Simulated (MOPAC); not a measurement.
**C3H5NSSi (SMILES C#C/C(S)=N\[SiH3]) at 5 levels**

We compute a comparison of 5 runs (AM1, PM3, PM6, PM6-D3H4, PM7) of C3H5NSSi. 

Program for the calculation: MOPAC 23.2.5.

6 further runs of the same task are left out: 2 that didn't finish, 4 set aside as unsound or not needed.

## 1. The structure to begin with

C3H5NSSi: 11 atoms, total charge 0, spin state singlet. As SMILES, `C#C/C(S)=N\[SiH3]`. Geometry: a rough force-field guess. This is one conformer, not always the lowest.

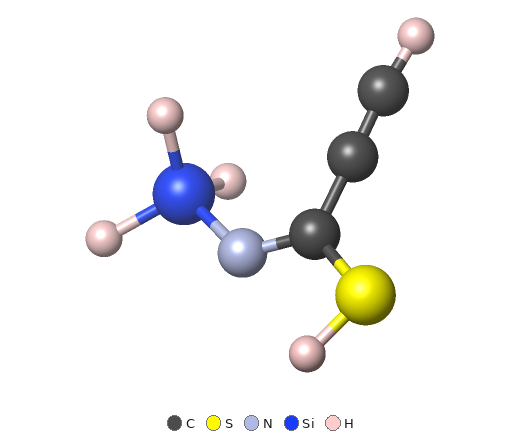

The structure, seen from a chosen angle (carbon dark grey, sulfur yellow, nitrogen light blue, silicon blue, hydrogen pink).

## 2. Energy and gradient at AM1 (run 1)

calc.mop

```
AM1 DISP GRADIENTS BONDS 1SCF AUX(PRECISION=6) THREADS=1
gradient of C3H5NSSi

C 0.987700 1 0.865300 1 -2.021800 1
C 0.082100 1 0.483400 1 -1.301600 1
C -0.988300 1 -0.016900 1 -0.454900 1
S -2.497500 1 -0.069800 1 -1.078300 1
N -0.732100 1 -0.426000 1 0.744000 1
Si 0.818700 1 -0.395900 1 1.512500 1
H 1.719300 1 1.288900 1 -2.682600 1
H -3.063100 1 -0.570500 1 0.038900 1
H 0.686700 1 -0.924000 1 2.932500 1
H 1.326900 1 0.981600 1 1.580200 1
H 1.725000 1 -1.273100 1 0.751800 1
```

The run is started by

```
$ mopac calc.mop
```

calc.out:

```text
MOPAC v23.2.5
AM1 CALCULATION RESULTS
[...]
           Empirical Formula: C3 H5 N S Si  =    11 atoms
      MOLECULAR POINT GROUP   :   Cs
[...]
     SCF FIELD WAS ACHIEVED
[...]
                              SUM =         78.24910 KCAL/MOL = FINAL HEAT OF FORMATION
          TOTAL ENERGY            =       -935.18601 EV
          ELECTRONIC ENERGY       =      -3272.77114 EV
          CORE-CORE REPULSION     =       2337.58513 EV
          COSMO AREA              =        157.07 SQUARE ANGSTROMS
          COSMO VOLUME            =        152.88 CUBIC ANGSTROMS
          GRADIENT NORM           =        120.13429          =       36.22185 PER ATOM
          IONIZATION POTENTIAL    =          9.237104 EV
          HOMO LUMO ENERGIES (EV) =         -9.237 -0.126
          NO. OF FILLED LEVELS    =         16
          MOLECULAR WEIGHT        =        115.2247         POINT GROUP:  Cs
[...]
                             CARTESIAN COORDINATES
   1    C        0.987700000     0.865300000    -2.021800000
   2    C        0.082100000     0.483400000    -1.301600000
   3    C       -0.988300000    -0.016900000    -0.454900000
   4    S       -2.497500000    -0.069800000    -1.078300000
   5    N       -0.732100000    -0.426000000     0.744000000
   6   Si        0.818700000    -0.395900000     1.512500000
   7    H        1.719300000     1.288900000    -2.682600000
   8    H       -3.063100000    -0.570500000     0.038900000
   9    H        0.686700000    -0.924000000     2.932500000
  10    H        1.326900000     0.981600000     1.580200000
  11    H        1.725000000    -1.273100000     0.751800000
           Empirical Formula: C3 H5 N S Si  =    11 atoms
[...]
              NET ATOMIC CHARGES AND DIPOLE CONTRIBUTIONS
  ATOM NO.   TYPE          CHARGE      No. of ELECS.   s-Pop       p-Pop
    1          C          -0.134915        4.1349     1.26601     2.86891
    2          C          -0.218797        4.2188     1.23335     2.98545
    3          C           0.026631        3.9734     1.18943     2.78394
    4          S           0.216219        5.7838     1.84977     3.93401
    5          N          -0.539318        5.5393     1.69251     3.84681
    6         Si           0.922995        3.0770     0.83997     2.23703
    7          H           0.236134        0.7639     0.76387
    8          H           0.060114        0.9399     0.93989
    9          H          -0.169120        1.1691     1.16912
   10          H          -0.200541        1.2005     1.20054
   11          H          -0.199402        1.1994     1.19940
 DIPOLE           X         Y         Z       TOTAL
 POINT-CHG.    -0.343     0.527    -1.378     1.514
 HYBRID         1.063     0.005     0.568     1.205
 SUM            0.720     0.531    -0.809     1.206
[...]
 * JOB ENDED NORMALLY *
[...]
```

Wall time 0.04 s (1 thread of Arm Neoverse N1, shared host).

## 3. Energy and forces at PM3 (run 2)

job.mop

```
DISP BONDS GRADIENTS 1SCF PM3 AUX(PRECISION=6) T=10M THREADS=1
C3H5NSSi gradient

C      0.987700 +1     0.865300 +1    -2.021800 +1
C      0.082100 +1     0.483400 +1    -1.301600 +1
C     -0.988300 +1    -0.016900 +1    -0.454900 +1
S     -2.497500 +1    -0.069800 +1    -1.078300 +1
N     -0.732100 +1    -0.426000 +1     0.744000 +1
Si     0.818700 +1    -0.395900 +1     1.512500 +1
H      1.719300 +1     1.288900 +1    -2.682600 +1
H     -3.063100 +1    -0.570500 +1     0.038900 +1
H      0.686700 +1    -0.924000 +1     2.932500 +1
H      1.326900 +1     0.981600 +1     1.580200 +1
H      1.725000 +1    -1.273100 +1     0.751800 +1
```

The run is started by

```
$ mopac job.mop
```

job.out, cut to the lines that bear on the results:

```text
MOPAC v23.2.5
PM3 CALCULATION RESULTS
[...]
           Empirical Formula: C3 H5 N S Si  =    11 atoms
      MOLECULAR POINT GROUP   :   Cs
[...]
     SCF FIELD WAS ACHIEVED
[...]
                              SUM =         75.62838 KCAL/MOL = FINAL HEAT OF FORMATION
          TOTAL ENERGY            =       -850.64054 EV
          ELECTRONIC ENERGY       =      -3067.64943 EV
          CORE-CORE REPULSION     =       2217.00889 EV
          COSMO AREA              =        157.07 SQUARE ANGSTROMS
          COSMO VOLUME            =        152.88 CUBIC ANGSTROMS
          GRADIENT NORM           =        142.67453          =       43.01799 PER ATOM
          IONIZATION POTENTIAL    =          9.034087 EV
          HOMO LUMO ENERGIES (EV) =         -9.034 -0.081
          NO. OF FILLED LEVELS    =         16
          MOLECULAR WEIGHT        =        115.2247         POINT GROUP:  Cs
[...]
                             CARTESIAN COORDINATES
   1    C        0.987700000     0.865300000    -2.021800000
   2    C        0.082100000     0.483400000    -1.301600000
[...]
              NET ATOMIC CHARGES AND DIPOLE CONTRIBUTIONS
  ATOM NO.   TYPE          CHARGE      No. of ELECS.   s-Pop       p-Pop
    1          C          -0.113117        4.1131     1.21968     2.89344
    2          C          -0.192851        4.1929     1.21183     2.98102
    3          C           0.000147        3.9999     1.15532     2.84453
    4          S           0.149176        5.8508     1.87075     3.98007
    5          N          -0.307954        5.3080     1.60948     3.69847
    6         Si           0.563563        3.4364     0.93816     2.49828
    7          H           0.199852        0.8001     0.80015
    8          H           0.036996        0.9630     0.96300
    9          H          -0.098689        1.0987     1.09869
   10          H          -0.118821        1.1188     1.11882
   11          H          -0.118303        1.1183     1.11830
 DIPOLE           X         Y         Z       TOTAL
 POINT-CHG.    -0.061     0.328    -0.762     0.832
 HYBRID         1.324     0.008     0.729     1.511
 SUM            1.263     0.336    -0.034     1.307
[...]
 * JOB ENDED NORMALLY *
[...]
```

Run time: 0.04 s. Hardware: 1 thread of Arm Neoverse N1, shared host.

Run 3 isn't shown in full; the table further down has it.

## 4. Energy and forces at PM6-D3H4 (run 4)

input.mop

```
PM6-D3H4 1SCF BONDS GRADIENTS DISP THREADS=1 AUX(PRECISION=6)
C3H5NSSi charge 0

C      0.987700 1     0.865300 1    -2.021800 1
C      0.082100 1     0.483400 1    -1.301600 1
C     -0.988300 1    -0.016900 1    -0.454900 1
S     -2.497500 1    -0.069800 1    -1.078300 1
N     -0.732100 1    -0.426000 1     0.744000 1
Si     0.818700 1    -0.395900 1     1.512500 1
H      1.719300 1     1.288900 1    -2.682600 1
H     -3.063100 1    -0.570500 1     0.038900 1
H      0.686700 1    -0.924000 1     2.932500 1
H      1.326900 1     0.981600 1     1.580200 1
H      1.725000 1    -1.273100 1     0.751800 1
```

The run is started by

```
$ mopac input.mop
```

input.out, cut to the lines that bear on the results:

```text
MOPAC v23.2.5
PM6-D3H4 CALCULATION RESULTS
[...]
           Empirical Formula: C3 H5 N S Si  =    11 atoms
      MOLECULAR POINT GROUP   :   Cs
[...]
     SCF FIELD WAS ACHIEVED
[...]
     *    WARNING - An energy term is incorrect or missing!
     *    FINAL HEAT OF FORMATION     =     79.24639 KCAL/MOL
     *    SUM OF CONTRIBUTIONS TO HoF =     67.29507 KCAL/MOL
     *                     DIFFERENCE =     11.95133 KCAL/MOL
          TOTAL ENERGY            =       -860.01776 EV
          ELECTRONIC ENERGY       =      -3141.57361 EV
          CORE-CORE REPULSION     =       2281.55585 EV
          COSMO AREA              =        157.07 SQUARE ANGSTROMS
          COSMO VOLUME            =        152.88 CUBIC ANGSTROMS
          GRADIENT NORM           =        146.82231          =       44.26859 PER ATOM
          IONIZATION POTENTIAL    =          9.573154 EV
          HOMO LUMO ENERGIES (EV) =         -9.573 -0.881
          NO. OF FILLED LEVELS    =         16
          MOLECULAR WEIGHT        =        115.2247         POINT GROUP:  Cs
[...]
                             CARTESIAN COORDINATES
[...]
              NET ATOMIC CHARGES AND DIPOLE CONTRIBUTIONS
  ATOM NO.   TYPE          CHARGE      No. of ELECS.   s-Pop       p-Pop       d-Pop
    1          C          -0.099831        4.0998     1.16648     2.93335
    2          C          -0.198329        4.1983     1.13564     3.06269
    3          C           0.317124        3.6829     1.07099     2.61188
    4          S          -0.096589        6.0966     1.90944     4.04019     0.14695
    5          N          -0.579221        5.5792     1.65461     3.92461
    6         Si           0.258531        3.7415     1.18067     1.80361     0.75719
    7          H           0.207279        0.7927     0.79272
    8          H           0.212640        0.7874     0.78736
    9          H           0.002221        0.9978     0.99778
   10          H          -0.012250        1.0123     1.01225
   11          H          -0.011574        1.0116     1.01157
 DIPOLE           X         Y         Z       TOTAL
 POINT-CHG.     0.571     0.528    -0.910     1.197
 HYBRID        -0.493     0.228    -0.857     1.015
 SUM            0.078     0.757    -1.766     1.923
[...]
 * JOB ENDED NORMALLY *
[...]
```

Run time: 0.06 s. Hardware: 1 thread of Arm Neoverse N1, shared host.

## 5. Energy and gradient at PM7 (run 5)

job.mop

```
PM7 1SCF DISP GRADIENTS BONDS AUX(PRECISION=9) THREADS=1
C3H5NSSi, PM7

C 0.987700 1 0.865300 1 -2.021800 1
C 0.082100 1 0.483400 1 -1.301600 1
C -0.988300 1 -0.016900 1 -0.454900 1
S -2.497500 1 -0.069800 1 -1.078300 1
N -0.732100 1 -0.426000 1 0.744000 1
Si 0.818700 1 -0.395900 1 1.512500 1
H 1.719300 1 1.288900 1 -2.682600 1
H -3.063100 1 -0.570500 1 0.038900 1
H 0.686700 1 -0.924000 1 2.932500 1
H 1.326900 1 0.981600 1 1.580200 1
H 1.725000 1 -1.273100 1 0.751800 1
```

The run is started by

```
$ mopac job.mop
```

job.out, cut to the lines that bear on the results:

```text
MOPAC v23.2.5
PM7 CALCULATION RESULTS
[...]
           Empirical Formula: C3 H5 N S Si  =    11 atoms
      MOLECULAR POINT GROUP   :   Cs
[...]
     SCF FIELD WAS ACHIEVED
[...]
     *    WARNING - An energy term is incorrect or missing!
     *    FINAL HEAT OF FORMATION     =     71.90762 KCAL/MOL
     *    SUM OF CONTRIBUTIONS TO HoF =     59.95629 KCAL/MOL
     *                     DIFFERENCE =     11.95133 KCAL/MOL
          TOTAL ENERGY            =       -898.63311 EV
          ELECTRONIC ENERGY       =      -3210.54378 EV
          CORE-CORE REPULSION     =       2311.91067 EV
          COSMO AREA              =        157.07 SQUARE ANGSTROMS
          COSMO VOLUME            =        152.88 CUBIC ANGSTROMS
          GRADIENT NORM           =        159.16853          =       47.99112 PER ATOM
          IONIZATION POTENTIAL    =          9.268890 EV
          HOMO LUMO ENERGIES (EV) =         -9.269 -0.986
          NO. OF FILLED LEVELS    =         16
          MOLECULAR WEIGHT        =        115.2247         POINT GROUP:  Cs
[...]
                             CARTESIAN COORDINATES
[...]
              NET ATOMIC CHARGES AND DIPOLE CONTRIBUTIONS
  ATOM NO.   TYPE          CHARGE      No. of ELECS.   s-Pop       p-Pop       d-Pop
    1          C          -0.107183        4.1072     1.15618     2.95100
    2          C          -0.173283        4.1733     1.11601     3.05727
    3          C           0.238677        3.7613     1.06078     2.70054
    4          S          -0.027029        6.0270     1.86789     4.01837     0.14077
    5          N          -0.593331        5.5933     1.71260     3.88073
    6         Si           0.121529        3.8785     0.89810     2.81321     0.16716
    7          H           0.204011        0.7960     0.79599
    8          H           0.187792        0.8122     0.81221
    9          H           0.060268        0.9397     0.93973
   10          H           0.043513        0.9565     0.95649
   11          H           0.045035        0.9550     0.95496
 DIPOLE           X         Y         Z       TOTAL
 POINT-CHG.     0.950     0.536    -0.747     1.321
 HYBRID        -0.052     0.059    -0.155     0.174
 SUM            0.898     0.595    -0.902     1.405
[...]
 * JOB ENDED NORMALLY *
[...]
```

It took 0.04 s on 1 thread of Arm Neoverse N1, shared host.

## 6. All runs side by side

```csv
run,level,heat of formation (kcal/mol),dipole moment (D),HOMO energy (eV),LUMO energy (eV),wall time
1,AM1,78.25,1.21,-9.24,-0.13,0.04 s
2,PM3,75.63,1.31,-9.03,-0.08,0.04 s
3,PM6,80.04,1.92,-9.57,-0.88,0.04 s
4,PM6-D3H4,79.25,1.92,-9.57,-0.88,0.06 s
5,PM7,71.91,1.41,-9.27,-0.99,0.04 s
```

## 7. Outcome

```
                                        quantity          value
                             run 5: total energy   -33.02416 Eh
                            run 5: dipole moment         1.41 D
                              run 5: HOMO energy       -9.27 eV
                              run 5: LUMO energy       -0.99 eV
                            run 5: HOMO–LUMO gap        8.28 eV
                        run 5: dispersion energy   -2.82 kJ/mol
run 5: heat of formation at this unrelaxed shape  71.9 kcal/mol
                 run 5: largest force on an atom     5.078 eV/Å
```

**Reading.** The dipole moment (its size) runs from 1.21 D (AM1) to 1.92 D (PM6). The HOMO–LUMO gap runs from 8.28 eV (PM7) to 9.11 eV (AM1). Force-field and semi-empirical energies have zeros of their own, so their totals don't compare. All runs together took 0.22 s, the longest 0.06 s.
